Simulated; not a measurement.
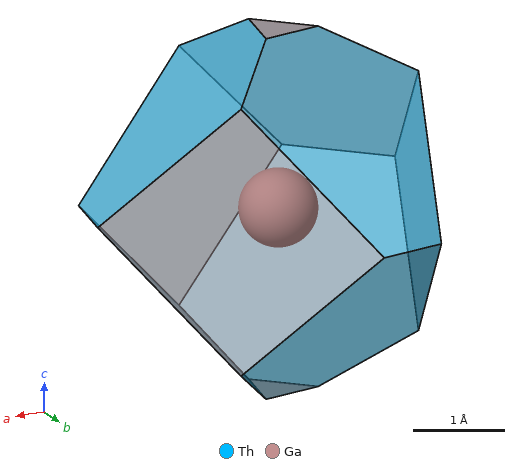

Voronoi–Dirichlet polyhedron, computed geometrically; every face belongs to one neighbour and no atomic radii are used. Central atom: Ga (4g) in Th3Ga2; faces take the colour of the neighbour behind them. Source: coordinates from a relaxation at fixed volume with DFT PBEsol, scalar-relativistic, plane waves, PAW.

Th3Ga2, space group P4/mbm (No. 127), a = 7.844 Å, b = 7.844 Å, c = 4.200 Å, α = 90.00°, β = 90.00°, γ = 90.00°

```tsv
site	Wyckoff	x	y	z
Th1	2a	0.0000	0.0000	0.0000
Th2	4h	0.1763	0.6763	0.5000
Ga	4g	0.3823	0.8823	0.0000
```

What is the volume of this Voronoi cell?

22.9 Å³, against a mean of 25.8 Å³ per atom in this structure.

Give the Voronoi index ⟨n3,n4,n5,n6,…⟩ (numbers of faces with 3, 4, 5, 6 … edges).

11 faces, index ⟨2,3,0,6⟩.

Tabulate the neighbours by distance and solid angle.

```tsv
neighbour	faces	distance (Å)	solid angle (% of sphere)
Ga	1	2.61	14.2
Th	2	3.10	24.1
Th	6	3.14	60.8
Ga	2	4.20	0.9
```

The PBEsol fixed-volume relaxation behind this (10 atoms in its input) took 9 s of wall time on 8 threads of Intel Xeon 6975P-C (Granite Rapids), with a peak memory of 1.5 GiB. The host was shared with other jobs. The program was a development build.
